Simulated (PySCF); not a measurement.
**C$_{7}$H$_{8}$Cl (SMILES CC1=CC[CH]C=C1Cl) (doublet): density, localisation and related maps**

The calculation's input:

```
{"job": {"kind": "epr", "basis": "pcH-1"}, "charge": 0, "multiplicity": 2}
C      2.268178    -0.348290    -0.280980
C      0.800660    -0.111837    -0.096963
C     -0.108908    -1.098255    -0.299159
C     -1.578195    -0.918199    -0.129521
C     -1.951456     0.461705     0.286444
C     -1.024977     1.428345     0.480476
C      0.343762     1.168126     0.296469
Cl     1.473479     2.441262     0.558914
H      2.664219     0.322196    -1.042170
H      2.458292    -1.374983    -0.581244
H      2.800479    -0.146819     0.647399
H      0.224252    -2.080377    -0.600980
H     -2.093657    -1.177281    -1.068496
H     -1.957832    -1.645296     0.606540
H     -3.000948     0.667744     0.429953
H     -1.324949     2.420903     0.781907
```

Run with:

```sh
OMP_NUM_THREADS=1 python probes_run.py task.json out
```

Geometry: GFN2-xTB.

These are results of PySCF, UKS B3LYP, pcH-1 on C Cl H, non-relativistic, mean-field spin-orbit, GIAO, not measurements.

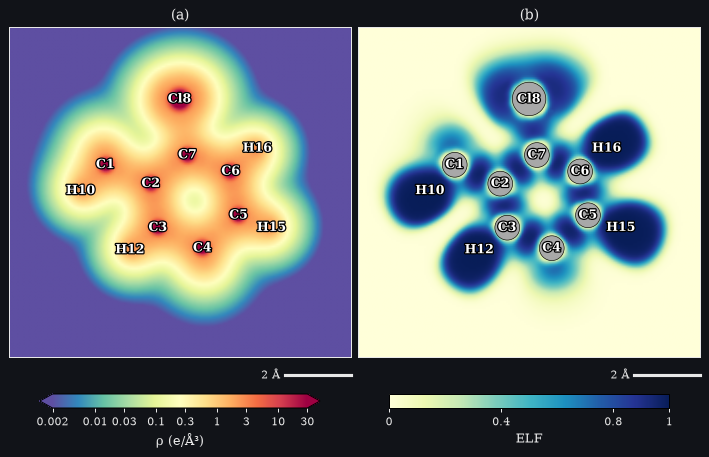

Figure 1. (a) electron density; (b) electron localisation function on the plane of atoms C2, C3 and H12. Grey discs cover the atomic cores in the ELF map.

**What does the map show?**

The plane passes through C, Cl and H nuclei.
C–C (1.35 Å): ρ at the midpoint is about 2.2 e/Å³; the ELF peaks at about 0.95 between the atoms, as expected for a covalent bond.
C–Cl (1.72 Å): the density is about 1.5 e/Å³ at the midpoint; the ELF peaks at about 0.90 between the atoms; localised, covalent bonding.
C–H (1.08 Å): ρ at the midpoint is about 2.1 e/Å³; the ELF climbs to about 1 towards the hydrogen, as it does in any bond to H: an ordinary covalent bond to hydrogen.
C–C (1.41 Å): the density is about 2 e/Å³ at the midpoint; the ELF peaks at about 0.95 between the atoms (a covalent bond).
C–C (1.49 Å): ρ is about 1.8 e/Å³ halfway; the ELF peaks at about 0.95 between the atoms (localised, covalent bonding).
The ELF also peaks beside Cl8, away from the bonds: non-bonding electrons, paired or unpaired.

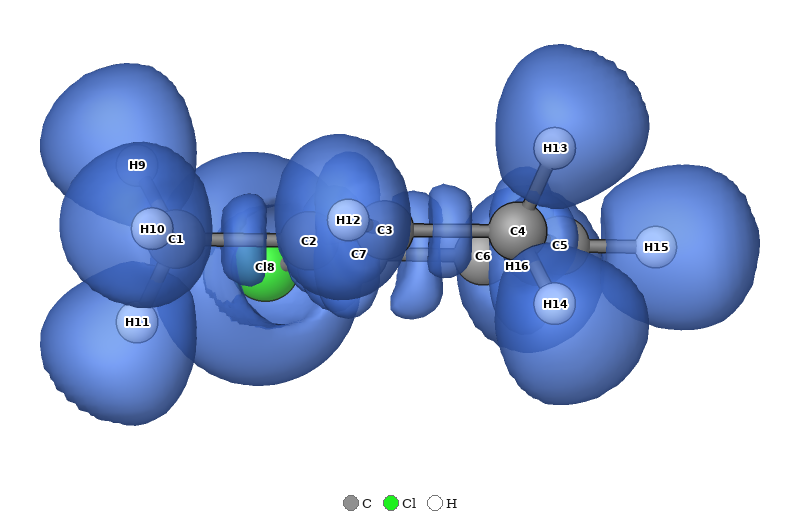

Figure 2. Isosurface of the ELF at 0.8 (blue), seen from one side. Core shells and regions of very low density are left out.

**What do the ELF domains correspond to?**

The ELF exceeds this value in seven regions between bonded C–C atoms (shared pairs), one region between bonded C–Cl atoms (shared pairs), eight regions around hydrogen nuclei and one ring or bowl of non-bonding electrons around Cl.

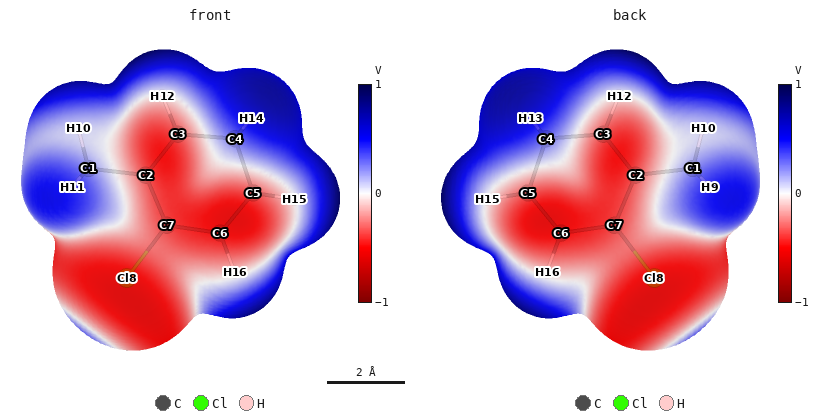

Figure 3. The molecular electrostatic potential painted on the density surface at 0.002 e/bohr³, seen from the front and from behind; red is negative and blue positive.

**Which sites attract a positive test charge, and which a negative one?**

A positive charge is drawn to the negative regions and a negative charge to the positive ones. The most negative region (about −0.6 V) lies over C5, C6 and Cl8, the most positive (about +0.9 V) over H12 and H15. Cl8 shows a σ-hole: about +0.3 V at the tip opposite its bond, against about −0.4 V on its flanks.

Run time: the PySCF run behind this (16 atoms in its input) took 1.8 min on one thread of Arm Neoverse V2, with a peak memory of 0.96 GiB. The host was shared with other jobs, which can slow a run.
